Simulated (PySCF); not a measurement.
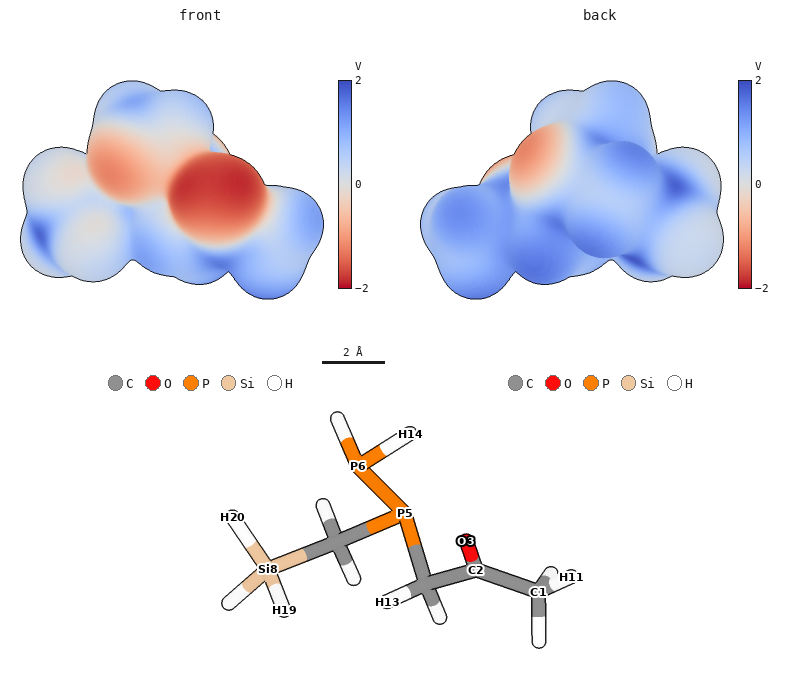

Figure 1: C$_{4}$H$_{12}$OP$_{2}$Si. The molecular electrostatic potential painted on the density surface at 0.004 e/bohr³, seen from the front and from behind; red is negative and blue positive. The bare structure is drawn below in the same view.

Geometry: PBE0-D3(BJ)/def2-SVP.

All numbers below come from PBE0/pcSseg-1, SCF density, gas phase, non-relativistic (PySCF 2.14.0).

```xyz
20

C     3.1952   -0.7521   -0.8888
C     2.0663   -0.5224    0.0779
O     2.2512   -0.2063    1.2308
C     0.6602   -0.6560   -0.4609
P    -0.0938    1.0540   -0.6429
P    -0.3921    1.4820    1.5335
C    -1.8353    0.5620   -1.0896
Si   -2.9185   -0.4159    0.1188
H     3.1545   -1.7792   -1.2849
H     3.0854   -0.0714   -1.7489
H     4.1581   -0.5786   -0.3930
H     0.6433   -1.1230   -1.4581
H     0.0691   -1.2666    0.2398
H     0.8457    2.1686    1.6958
H    -1.1170    2.6851    1.2458
H    -1.7577   -0.0020   -2.0356
H    -2.3691    1.4930   -1.3486
H    -4.0960   -0.9540   -0.6320
H    -2.1793   -1.5676    0.7166
H    -3.4217    0.4662    1.2120
```

### Where is the surface potential most negative and most positive?

The most negative region (about −1.8 V) lies over O3, the most positive (about +1.7 V) over Si8. O3 is a likely acceptor of a hydrogen bond.

### How polar is the molecule by this calculation?

Its dipole moment is 3.18 D.

The PBE0/pcSseg-1 NMR shielding run behind this (20 atoms in its input) took 53 s (wall time) on one thread of Intel Xeon Platinum 8488C, with a peak memory of 1.1 GiB. The host was shared with other jobs.
